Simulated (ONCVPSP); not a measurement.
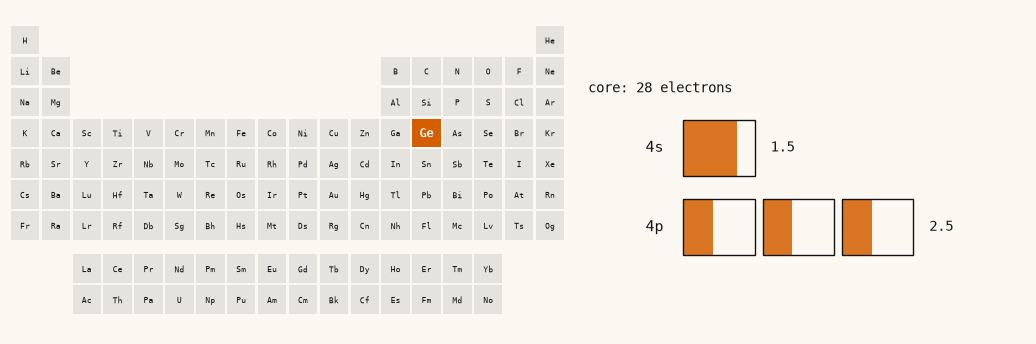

Figure 1. Left, the place of germanium in the periodic table; right, the valence shells of the reference configuration: a box for each of the 2l + 1 orbitals, shaded by the share of the shell that is filled, with the electron count at the right.

## Pseudopotential generation for Ge

Germanium (Ge, Z = 32), core [Ar] 3d10, reference valence 4s1.5 4p2.5, valence charge 4. Computed at this level: ONCV potential, PBEsol, scalar-relativistic, made with ONCVPSP 4.0.1.

### Results in brief

- outcome: generated, with a ghost state
- cutoffs needed: 14 Ha and 67 Ha (the cutoffs at which the residual kinetic energy of the hardest occupied pseudo-wave falls to 1 and 0.1 mHa per electron); the channels without a valence shell are harder: d needs 75 Ha for 1 mHa
- ghost test: GHOST(-) flagged for s at -41.9 eV, p at -134.7 eV; no localised positive-energy state flagged (flags above 300 eV left out)
- largest excitation error: -335 meV (all-electron minus pseudo) for 4s2 4p0, out of 4 test configurations
- rms error of d²Exc/dni dnj: 6.58 mHa without and 5.36 mHa with the model core
- range over which the phases arctan(r R′/R) at the test radius agree within 0.05 rad (a looser test near the poles than one of phase shifts): p: over the whole range computed; d: between about -0.1 and 0.6 Ha; s: not judged, the stored energies step over a narrow level; f: not judged, local potential alone
- hardware: 1 CPU thread, shared host
- wall time: 3.8 s

### Notes

The potential has a bound ghost state, so it can't be used as it stands. An excitation error of 335 meV in its own tests makes this a poorly transferable potential.

### Input file
```
# ATOM AND REFERENCE CONFIGURATION
# atsym  z   nc   nv     iexc    psfile
  Ge 32.00    6    2  -116133      upf
#
#   n    l    f
    1    0    2.00
    2    0    2.00
    2    1    6.00
    3    0    2.00
    3    1    6.00
    3    2   10.00
    4    0    1.50
    4    1    2.50
#
# PSEUDOPOTENTIAL AND OPTIMIZATION
# lmax
    2
#
#   l,   rc,      ep,       ncon, nbas, qcut
    0    1.70    0.00    4    7    4.30
    1    1.50    0.00    4    8    6.20
    2    1.50    0.35    4    7    5.40
#
# LOCAL POTENTIAL
# lloc, lpopt,  rc(5),   dvloc0
    4    5    1.00   -1.00
#
# VANDERBILT-KLEINMAN-BYLANDER PROJECTORs
# l, nproj, debl
    0    2    0.60
    1    3    3.60
    2    1    1.30
#
# MODEL CORE CHARGE
# icmod, fcfact, rcfact
    3    3.50    1.80
#
# LOG DERIVATIVE ANALYSIS
# epsh1, epsh2, depsh
   -2.00    5.00    0.02
#
# OUTPUT GRID
# rlmax, drl
    6.00    0.01
#
# TEST CONFIGURATIONS
# ncnf
    4
# nvcnf
#   n    l    f
    2
    4    0    2.00
    4    1    2.00
#
    2
    4    0    2.00
    4    1    1.00
#
    2
    4    0    2.00
    4    1    0.00
#
    2
    4    0    1.00
    4    1    2.00
#
```

Run as:
```bash
oncvpsp.x < Ge.dat > Ge.out
```

### Output (extracts)
```
ONCVPSP  (Optimized Norm-Conservinng Vanderbilt PSeudopotential)
scalar-relativistic version 4.0.1

#   n    l    f        energy (Ha)
    1    0    2.00    -4.0251321E+02
    2    0    2.00    -5.0402566E+01
    2    1    6.00    -4.4061173E+01
    3    0    2.00    -6.2117913E+00
    3    1    6.00    -4.2753554E+00
    3    2   10.00    -1.1098343E+00
    4    0    1.50    -4.4967768E-01
    4    1    2.50    -1.5630120E-01

Reference configufation results
  iterations    27
  all-electron total energy (Ha)   -2.09714860D+03

Begin loop to  construct optimized pseudo wave functions
and semi-local pseudopoentials for all angular momenta

   Wellstate for l =  0  n =  5
     eigenvalue =   0.1503
     asymptotic potential =   0.6503
     half-point radius =  7.0594

Calculating optimized projector #   1

 for l=   0

    Fraction of norm inside rc  0.339745
    Optimizing pswf for qcut=   4.30 a_B^-1,  ecut=   9.26 Ha
    Residual kinetic energy error=  6.52D-04 Ha

    Energy error per electron        Cutoff
         Ha          eV             Ha
         0.01000     0.27211        6.09
         0.00100     0.02721        8.83
         0.00010     0.00272       23.74
         0.00001     0.00027       38.19

Calculating optimized projector #   2

 for l=   0

    Fraction of norm inside rc  0.087224
    Optimizing pswf for qcut=   4.30 a_B^-1,  ecut=   9.26 Ha
    Residual kinetic energy error=  2.97D-04 Ha

    Energy error per electron        Cutoff
         Ha          eV             Ha
         0.01000     0.27211        4.90
         0.00100     0.02721        7.83
         0.00010     0.00272       16.23
         0.00001     0.00027       53.42

   Wellstate for l =  1  n =  6
     eigenvalue =   3.4437
     asymptotic potential =   3.9437
     half-point radius =  3.1591

   Wellstate for l =  1  n =  7
     eigenvalue =   7.0437
     asymptotic potential =   7.5437
     half-point radius =  2.9341

Calculating optimized projector #   1

 for l=   1

    Fraction of norm inside rc  0.094122
    Optimizing pswf for qcut=   6.19 a_B^-1,  ecut=  19.16 Ha
    Residual kinetic energy error=  3.52D-04 Ha

    Energy error per electron        Cutoff
         Ha          eV             Ha
         0.01000     0.27211        1.93
         0.00100     0.02721       13.85
         0.00010     0.00272       66.86
         0.00001     0.00027       93.52

Calculating optimized projector #   2

 for l=   1

    Fraction of norm inside rc  0.108904
    Optimizing pswf for qcut=   6.19 a_B^-1,  ecut=  19.16 Ha
    Residual kinetic energy error=  2.99D-02 Ha

    Energy error per electron        Cutoff
         Ha          eV             Ha
         0.01000     0.27211       24.13
         0.00100     0.02721      104.80
         0.00010     0.00272      124.14
         0.00001     0.00027      162.98

Calculating optimized projector #   3

 for l=   1

    Fraction of norm inside rc  0.070716
    Optimizing pswf for qcut=   6.19 a_B^-1,  ecut=  19.16 Ha
    Residual kinetic energy error=  1.26D-01 Ha

    Energy error per electron        Cutoff
         Ha          eV             Ha
         0.01000     0.27211       28.84
         0.00100     0.02721       95.57
         0.00010     0.00272      155.35
         0.00001     0.00027      200.01

   Wellstate for l =  2  n =  4
     eigenvalue =   0.3500
     asymptotic potential =   0.8500
     half-point radius =  4.5236

Calculating optimized projector #   1

 for l=   2

    Fraction of norm inside rc  0.043467
    Optimizing pswf for qcut=   5.41 a_B^-1,  ecut=  14.63 Ha
    Residual kinetic energy error=  6.00D-02 Ha

    Energy error per electron        Cutoff
         Ha          eV             Ha
         0.01000     0.27211       56.79
         0.00100     0.02721       75.25
         0.00010     0.00272      102.25

Construct Vanderbilt / Kleinmman-Bylander projectors

B matrix Hermiticity error, ll=   0
   1   2    2.4063E-05

  Orthonormal projector coefficients  9.6537E+00  1.6988E+00

B matrix Hermiticity error, ll=   1
   1   2   -1.6381E-04
   1   3    2.9309E-04
   2   3    2.2870E-04

  Orthonormal projector coefficients -2.0279E+01 -7.9647E+00  3.5915E+00

Model core correction analysis
  based on d2Exc/dn_idn_j

d2excae - all-electron derivatives

   -3.261708D-02   -2.492257D-02
   -2.492262D-02   -2.615444D-02

d2excps - pseudofunction derivatives with no core correction

   -4.382484D-02   -2.961924D-02
   -2.962487D-02   -2.795607D-02

rms 2nd derivative error    6.577035E-03

rmatch, rhocmatch    1.5295    0.6553

Teter function model core charge with specified parameters

d2excps - pseudofunction derivatives with core correction

   -2.608121D-02   -1.978990D-02
   -1.978914D-02   -2.173725D-02

rms 2nd derivative error    5.360182E-03

Pseudoatom total energy   -3.759695

Diagnostic tests using Vanderbilt-Kleinman-Bylander pseudopotentials
  1 or more projectors used as specified by nproj input data

   l    rcore       rmatch      e in        delta e   norm test  slope test

   0   1.7033529   1.7550704  -0.4496777  -0.0000019   1.0000412   1.0001980
   0   1.7033529   1.7550704   0.1503223   0.0000030   1.0001120   1.0001120

   1   1.5022667   1.5478788  -0.1563012   0.0000035   1.0000284   1.0000248
run_diag: lschvkbbe ERROR   2   2   1  60  3.44369879E+00  3.04932891E+00
   1   1.5022667   1.5478788   3.4436988  -0.3943699   0.1222200   0.1870187
run_diag: lschvkbbe ERROR   3   3   1  60  7.04369880E+00  6.28932892E+00
   1   1.5022667   1.5478788   7.0436988  -0.7543699   0.6625084   0.4435691

   2   1.5022667   1.5478788   0.3500000   0.0000140   1.0000059   1.0000059

 Testing for bound ghosts
   n   l    E NL Schr. Eq   E Basis Diag.   E Cutoff

       0                       -1.538694     64.28  WARNING - GHOST(-)
   1   0       -0.449680       -0.443543     64.28

       1                       -4.950527    173.69  WARNING - GHOST(-)
   2   1       -0.156298       -0.093231    173.69

 Testing for highly-localized positive-energy ghosts
       l    <radius>/rc     E Basis Diag.   E Cutoff

       2        0.631645       35.370517     79.41  WARNING - GHOST(+)

       2        0.608305       95.473987     79.41  WARNING - GHOST(+)

Test configuration 0

   n   l     f        eae           eps        diff
   1   0  2.0000 -402.51321499
   2   0  2.0000  -50.40256604
   2   1  6.0000  -44.06117264
   3   0  2.0000   -6.21179129
   3   1  6.0000   -4.27535541
   3   2 10.0000   -1.10983431
   4   0  1.5000   -0.44967768   -0.44967956   -1.88D-06
   4   1  2.5000   -0.15630120   -0.15629766    3.54D-06

    Total energies and differences
      AE_ref= -2.09714860D+03  AE_tst= -2.09714860D+03  dif=  0.00D+00
      PS_ref= -3.75969495D+00  PS_tst= -3.75969495D+00  dif=  2.66D-15
      PSP excitation error= -2.66D-15

Test configuration 1

   n   l     f        eae           eps        diff
   1   0  2.0000 -402.47925915
   2   0  2.0000  -50.36994596
   2   1  6.0000  -44.02854919
   3   0  2.0000   -6.17815540
   3   1  6.0000   -4.24181632
   3   2 10.0000   -1.07721084
   4   0  2.0000   -0.43157489   -0.43104608    5.29D-04
   4   1  2.0000   -0.14321623   -0.14318078    3.55D-05

    Total energies and differences
      AE_ref= -2.09714860D+03  AE_tst= -2.09729404D+03  dif= -1.45D-01
      PS_ref= -3.75969495D+00  PS_tst= -3.90502144D+00  dif= -1.45D-01
      PSP excitation error= -1.09D-04

Test configuration 2

   n   l     f        eae           eps        diff
   1   0  2.0000 -402.81481964
   2   0  2.0000  -50.70273372
   2   1  6.0000  -44.36169648
   3   0  2.0000   -6.51055147
   3   1  6.0000   -4.57423367
   3   2 10.0000   -1.40889149
   4   0  2.0000   -0.73106627   -0.73496423   -3.90D-03
   4   1  1.0000   -0.41368296   -0.41829722   -4.61D-03

    Total energies and differences
      AE_ref= -2.09714860D+03  AE_tst= -2.09702014D+03  dif=  1.28D-01
      PS_ref= -3.75969495D+00  PS_tst= -3.62939533D+00  dif=  1.30D-01
      PSP excitation error= -1.83D-03

Test configuration 3

   n   l     f        eae           eps        diff
   1   0  2.0000 -403.22436181
   2   0  2.0000  -51.10592045
   2   1  6.0000  -44.76566347
   3   0  2.0000   -6.91266269
   3   1  6.0000   -4.97630339
   3   2 10.0000   -1.80910453
   4   0  2.0000   -1.07613442   -1.09201408   -1.59D-02

    Total energies and differences
      AE_ref= -2.09714860D+03  AE_tst= -2.09645239D+03  dif=  6.96D-01
      PS_ref= -3.75969495D+00  PS_tst= -3.05121351D+00  dif=  7.08D-01
      PSP excitation error= -1.23D-02

Test configuration 4

   n   l     f        eae           eps        diff
   1   0  2.0000 -402.88101213
   2   0  2.0000  -50.76628728
   2   1  6.0000  -44.42521764
   3   0  2.0000   -6.57627543
   3   1  6.0000   -4.63972909
   3   2 10.0000   -1.47244753
   4   0  1.0000   -0.76688037   -0.77156870   -4.69D-03
   4   1  2.0000   -0.44267157   -0.44684692   -4.18D-03

    Total energies and differences
      AE_ref= -2.09714860D+03  AE_tst= -2.09669932D+03  dif=  4.49D-01
      PS_ref= -3.75969495D+00  PS_tst= -3.30864631D+00  dif=  4.51D-01
      PSP excitation error= -1.77D-03
```

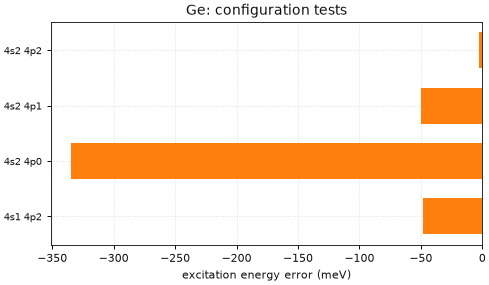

Figure 2. Errors, all-electron minus pseudo, of the energies of valence configurations relative to the unpolarised reference 4s1.5 4p2.5.

- Worst configuration: 4s2 4p0 (charge +2): the error is -335 meV on an all-electron energy of +18.94 eV relative to the reference, or 1.8 %.
- Configurations within 10 meV and within 50 meV: 1 and 3 of 4.
- Errors in meV: 4s2 4p2: -3.0; 4s2 4p1: -50; 4s2 4p0: -335; 4s1 4p2: -48. The potential isn't sound: its ghost test gives GHOST(-) flagged for s at -41.9 eV, p at -134.7 eV; no localised positive-energy state flagged (flags above 300 eV left out).

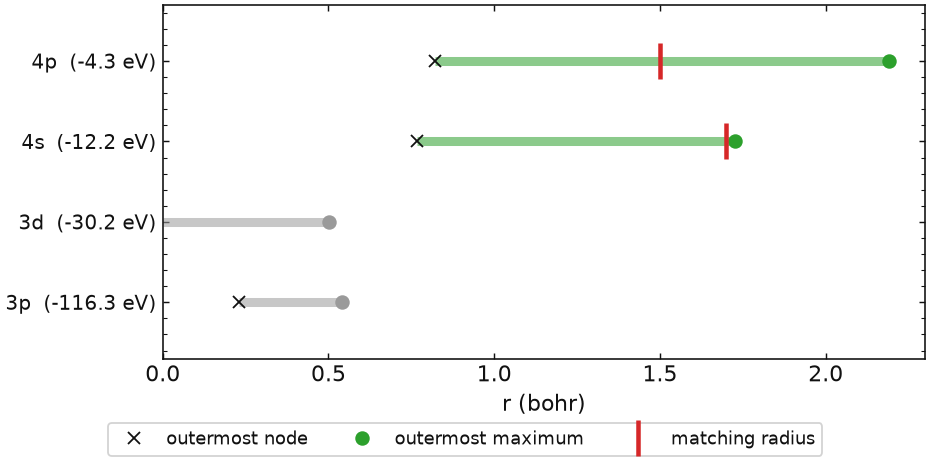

Figure 3. Outer shells of the all-electron reference atom: each bar runs from the outermost node (or the nucleus) to the outermost maximum of u(r); the tick is the radius chosen for the pseudo-wave. Shells without a tick have no pseudo-wave of their own. Levels, nodes and maxima are from ld1.x, scalar-relativistic.

- Radii against the shells: 4s: 1.70 bohr, between node and maximum; 4p: 1.50 bohr, between node and maximum.

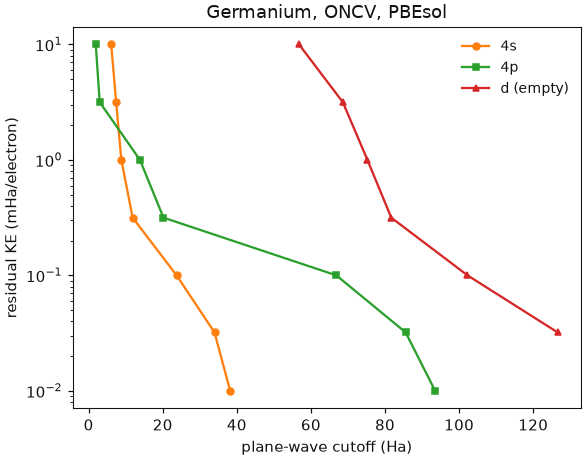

Figure 4. Residual kinetic energy of the pseudo-waves (the first of each channel, and further valence shells) beyond the plane-wave cutoff, as the generator prints it.

- Cutoffs for 1 mHa per electron: d (empty): 75 Ha; 4p: 14 Ha; 4s: 8.8 Ha.
- Cutoffs for the occupied states: 14 Ha for 1 mHa and 67 Ha for 0.1 mHa per electron. The first is set by 4p.
- Hardest wave at 1 mHa per electron: d (empty), with rc = 1.50 bohr and qcut = 5.4 1/bohr. The optimisation minimises, but can't always remove, the kinetic energy above qcut²/2 = 14.6 Ha, and a larger rc would as a rule soften the wave at some cost in transferability.

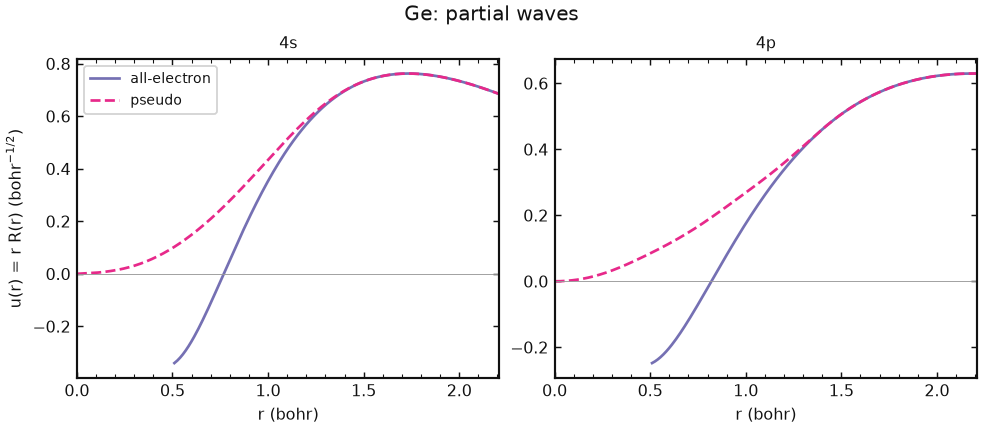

Figure 5. All-electron valence functions (solid) with their pseudo partners (dashed). The innermost oscillations of some all-electron curves aren't drawn. Reference configuration 4s1.5 4p2.5.

- Matching radii: 4s at 1.70 bohr; 4p at 1.50 bohr. The curves merge smoothly, so the plot gives these only roughly.
- Nodes of the pseudo-waves: 4s has no node; 4p has no node.
- Cutoffs needed: 14 Ha (loose) and 67 Ha (tight), as the cutoffs at which the residual kinetic energy of the hardest occupied pseudo-wave falls to 1 and 0.1 mHa per electron.
